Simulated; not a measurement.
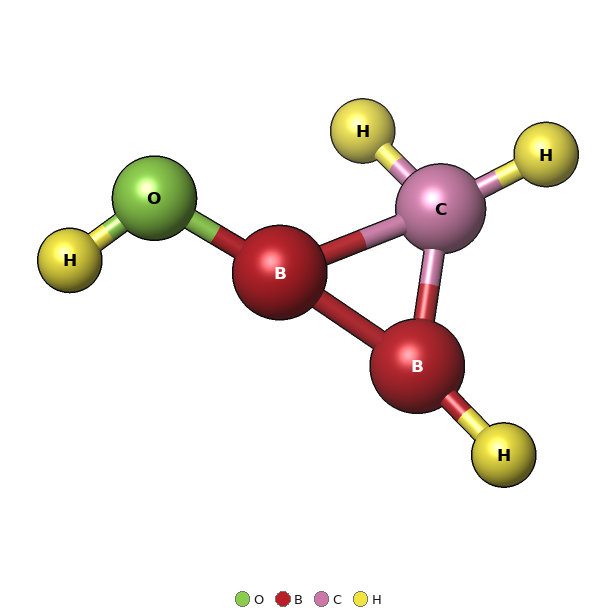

The picture shows the input geometry.

Input file:

```yaml
crystal:
  periodic: [false, false, false]
  atoms:
    - {symbol: O, position_ang: [-0.880610, 0.858789, -1.404348]}
    - {symbol: B, position_ang: [-0.233734, 0.558817, -0.271293]}
    - {symbol: B, position_ang: [0.419634, 0.259660, 1.086687]}
    - {symbol: C, position_ang: [0.364817, -0.930680, 0.191873]}
    - {symbol: H, position_ang: [-1.411191, 1.656390, -1.332525]}
    - {symbol: H, position_ang: [1.171669, 0.493244, 1.969112]}
    - {symbol: H, position_ang: [1.079219, -1.750366, 0.236615]}
    - {symbol: H, position_ang: [-0.417705, -1.202954, -0.531821]}
basis:
  gaussian: {orbitals: "6-31G*"}
magnetization: {spin_polarized: true, initial_magnetization: 0}
hamiltonian: {xc: {name: BLYP}, dispersion: d4}
md: {timestep: 2 fs, n_steps: 30, ensemble: nve, temperature: 300, initial_velocities: maxwell_boltzmann, seed: 175}
```

Command:

```sh
dft run in.yaml --threads 2 --pin off --events-out ev --progress --plain --max-ram 4352MiB
```

Output (its end):

```
mean field -4498.54999620 eV, -165.3186631336 hartree, gradient 1.3e-5 eV, S^2 0.000000; 1 other end points of the search recorded, 0 dependent functions left out
the calculation of the forces begins
reference -4498.55025655 eV, -165.3186727015 hartree; 14, 14 occupied and 54, 54 virtual orbitals, 760 factors
md step    30: t =    60.00 fs  T =    84.2 K  F+E_penalty+E_count = -4498.80152018 eV  E_kin = 0.065337 eV  conserved = -4498.73618294 eV  (31 SCF iters, 5 dispersion substeps)
Total energy: -4498.80178053 eV, -165.3279160372 hartree
Atom 0 at    -0.896795     0.885262    -1.443756 Å, force     1.172619    -1.054090     1.325871 eV/Å
Atom 1 at    -0.262456     0.618303    -0.233516 Å, force    -0.834379     0.453540    -1.959466 eV/Å
Atom 2 at     0.461275     0.223963     1.044318 Å, force    -0.539377     1.245358     0.618529 eV/Å
Atom 3 at     0.381902    -0.976678     0.236970 Å, force    -0.063483    -2.710581    -1.673816 eV/Å
Atom 4 at    -1.475269     1.638004    -1.293740 Å, force    -0.610433     0.783532    -0.019894 eV/Å
Atom 5 at     1.029343     0.602885     1.988580 Å, force     0.512709    -0.126558     0.525222 eV/Å
Atom 6 at     1.051336    -1.869927     0.471926 Å, force    -0.588649     0.707894    -0.320140 eV/Å
Atom 7 at    -0.268660    -1.301839    -0.688024 Å, force     0.950993     0.700906     1.503694 eV/Å
Dipole moment:    -0.280275     0.092304    -0.237994 e Å
```

The calculation finished and met its thresholds.

The calculation behind this (8 atoms in its input) needed 33 s of wall time on 2 threads of Arm Neoverse V2. The host was shared, so the time is rough. The program was a development build.
